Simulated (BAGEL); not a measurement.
**CH4O2Si (SMILES CO[Si]O): HF/3-21G (density fitting with qzvpp-jkfit)**

Aim: the energy change on altering one bond length of CH4O2Si at HF/3-21G (density fitting with qzvpp-jkfit), from 2 runs. 

The calculation is run with BAGEL 1.2.2.

22 further runs of the same task are left out: 22 set aside as unsound or not needed.

## (1) The molecule

The species is CH4O2Si (8 atoms), meant as a singlet with charge 0. As SMILES, `CO[Si]O`. The shape is that of a PBE0-D4/def2-TZVP optimisation. This is one conformer, not always the lowest.

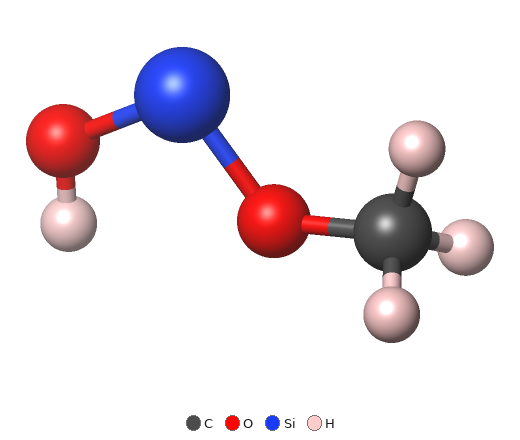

Viewed from a chosen angle; carbon dark grey, oxygen red, silicon blue, hydrogen pink.

## (2) The energy at HF/3-21G (density fitting with qzvpp-jkfit)

input.json reads:

```json
{ "bagel": [

{
  "title": "molecule",
  "basis": "3-21g",
  "df_basis": "qzvpp-jkfit",
  "angstrom": true,
  "geometry": [
    { "atom": "C", "xyz": [      -0.595700,       1.128900,      -0.241700 ] },
    { "atom": "O", "xyz": [       0.002900,      -0.148600,      -0.216100 ] },
    { "atom": "Si", "xyz": [       0.765000,      -0.787100,       1.109800 ] },
    { "atom": "O", "xyz": [       1.218200,      -2.241000,       0.490500 ] },
    { "atom": "H", "xyz": [      -0.124000,       1.736300,      -1.017400 ] },
    { "atom": "H", "xyz": [      -0.496000,       1.649400,       0.718400 ] },
    { "atom": "H", "xyz": [      -1.658300,       1.028200,      -0.474300 ] },
    { "atom": "H", "xyz": [       0.980000,      -2.423400,      -0.425000 ] }
  ]
},

{
  "title": "hf"
},

{
  "title": "print",
  "file": "orbitals.molden",
  "orbitals": true
}

]}
```

Started as:

```console
$ BAGEL_NUM_THREADS=1 BAGEL input.json > input.out
```

The program printed:

```text
* using 1 threads per process

  ===============================================================
  ===============================================================

  *** Geometry ***

  { "atom" : "C", "xyz" : [     -1.125710,      2.133312,     -0.456747 ] },
  { "atom" : "O", "xyz" : [      0.005480,     -0.280813,     -0.408370 ] },
  { "atom" : "Si", "xyz" : [      1.445640,     -1.487403,      2.097218 ] },
  { "atom" : "O", "xyz" : [      2.302064,     -4.234876,      0.926911 ] },
  { "atom" : "H", "xyz" : [     -0.234326,      3.281131,     -1.922607 ] },
  { "atom" : "H", "xyz" : [     -0.937304,      3.116914,      1.357579 ] },
  { "atom" : "H", "xyz" : [     -3.133733,      1.943016,     -0.896297 ] },
  { "atom" : "H", "xyz" : [      1.851932,     -4.579562,     -0.803134 ] },

  Number of auxiliary basis functions:      429

  Since a DF basis is specified, we compute 2- and 3-index integrals:
    o Being stored without compression. Storage requirement is 0.008 GB

  Number of basis functions:       48
  Number of electrons      :       40

    * METHOD: MOLECULE                             0.14

  *** RHF ***

  === Nuclear Repulsion ===
   162.3873305719

      * DIIS with orbital gradients will be used.

  === RHF iteration (3-21g) ===
      0       -476.16278153          0.03116449           0.04
      1       -476.27606495          0.01973057           0.04
      2       -476.33283444          0.00135462           0.04
      3       -476.33360765          0.00026910           0.04
      4       -476.33363931          0.00009536           0.04
      5       -476.33364482          0.00002707           0.04
      6       -476.33364513          0.00001195           0.04
      7       -476.33364517          0.00000365           0.04
      8       -476.33364518          0.00000078           0.04
      9       -476.33364518          0.00000028           0.04
     10       -476.33364518          0.00000012           0.04
     11       -476.33364518          0.00000004           0.04
     12       -476.33364518          0.00000001           0.04
     13       -476.33364518          0.00000000           0.04
    * SCF iteration converged.

    * Permanent dipole moment:
           (    0.480801,    -0.660173,     0.500257) a.u.

    * METHOD: HF                                   0.70

    * METHOD: PRINT                                0.01

  ===============================================================
```

It took 1.1 s on 1 thread of Intel Xeon Platinum 8488C (Sapphire Rapids), shared host.

## (3) The distorted shape

input.json reads:

```json
{ "bagel": [

{
  "title": "molecule",
  "basis": "3-21g",
  "df_basis": "qzvpp-jkfit",
  "angstrom": true,
  "geometry": [
    { "atom": "C", "xyz": [      -0.737207,       0.946683,      -0.008994 ] },
    { "atom": "O", "xyz": [      -0.138607,      -0.330817,       0.016606 ] },
    { "atom": "Si", "xyz": [       0.623493,      -0.969317,       1.342506 ] },
    { "atom": "O", "xyz": [       1.076693,      -2.423217,       0.723206 ] },
    { "atom": "H", "xyz": [      -0.124000,       1.736300,      -1.017400 ] },
    { "atom": "H", "xyz": [      -0.637507,       1.467183,       0.951106 ] },
    { "atom": "H", "xyz": [      -1.799807,       0.845983,      -0.241594 ] },
    { "atom": "H", "xyz": [       0.838493,      -2.605617,      -0.192294 ] }
  ]
},

{ "title": "hf" },

{ "title": "print", "file": "orbitals.molden", "orbitals": true }

]}
```

Started as:

```console
$ BAGEL_NUM_THREADS=1 BAGEL input.json > input.out
```

The program printed:

```text
* using 1 threads per process

  ===============================================================
  ===============================================================

  *** Geometry ***

  { "atom" : "C", "xyz" : [     -1.393119,      1.788972,     -0.016996 ] },
  { "atom" : "O", "xyz" : [     -0.261929,     -0.625154,      0.031381 ] },
  { "atom" : "Si", "xyz" : [      1.178231,     -1.831744,      2.536969 ] },
  { "atom" : "O", "xyz" : [      2.034655,     -4.579216,      1.366661 ] },
  { "atom" : "H", "xyz" : [     -0.234326,      3.281131,     -1.922607 ] },
  { "atom" : "H", "xyz" : [     -1.204714,      2.772574,      1.797330 ] },
  { "atom" : "H", "xyz" : [     -3.401142,      1.598676,     -0.456546 ] },
  { "atom" : "H", "xyz" : [      1.584522,     -4.923903,     -0.363383 ] },

  Number of auxiliary basis functions:      429

  Since a DF basis is specified, we compute 2- and 3-index integrals:
    o Being stored without compression. Storage requirement is 0.008 GB

  Number of basis functions:       48
  Number of electrons      :       40

    * METHOD: MOLECULE                             0.24

  *** RHF ***

  === Nuclear Repulsion ===
   161.2113007032

      * DIIS with orbital gradients will be used.

  === RHF iteration (3-21g) ===
      0       -476.12067280          0.03120360           0.05
      1       -476.23304640          0.01998979           0.04
      2       -476.29125892          0.00142304           0.04
      3       -476.29210639          0.00027046           0.04
      4       -476.29213860          0.00010555           0.04
      5       -476.29214368          0.00003070           0.04
      6       -476.29214407          0.00001304           0.04
      7       -476.29214412          0.00000388           0.04
      8       -476.29214413          0.00000084           0.04
      9       -476.29214413          0.00000029           0.04
     10       -476.29214413          0.00000013           0.04
     11       -476.29214413          0.00000004           0.04
     12       -476.29214413          0.00000001           0.04
     13       -476.29214413          0.00000000           0.04
    * SCF iteration converged.

    * Permanent dipole moment:
           (    0.517171,    -0.533830,     0.371095) a.u.

    * METHOD: HF                                   0.74

    * METHOD: PRINT                                0.01

  ===============================================================
```

It took 1.3 s on 1 thread of Intel Xeon Platinum 8488C (Sapphire Rapids), shared host.

## (4) Outcome

Level: HF/3-21G (density fitting with qzvpp-jkfit).

| quantity | value |
| --- | --- |
| first shape: total energy | -476.33365 Eh |
| first shape: dipole moment | 2.43 D |
| first shape: HOMO energy | -9.53 eV |
| first shape: LUMO energy | 2.38 eV |
| first shape: HOMO–LUMO gap | 11.92 eV |
| distorted shape: total energy | -476.29214 Eh |
| distorted shape: dipole moment | 2.11 D |
| distorted shape: HOMO energy | -9.63 eV |
| distorted shape: LUMO energy | 2.28 eV |
| distorted shape: HOMO–LUMO gap | 11.91 eV |
| energy change with the C1–H5 bond stretched from 1.092 to 1.420 Å | 1.129 eV |

What this shows: With the C1–H5 bond stretched from 1.092 to 1.420 Å the energy rises by 1.13 eV (109 kJ/mol). The first shape isn't relaxed at this level, so the change isn't measured from a minimum.
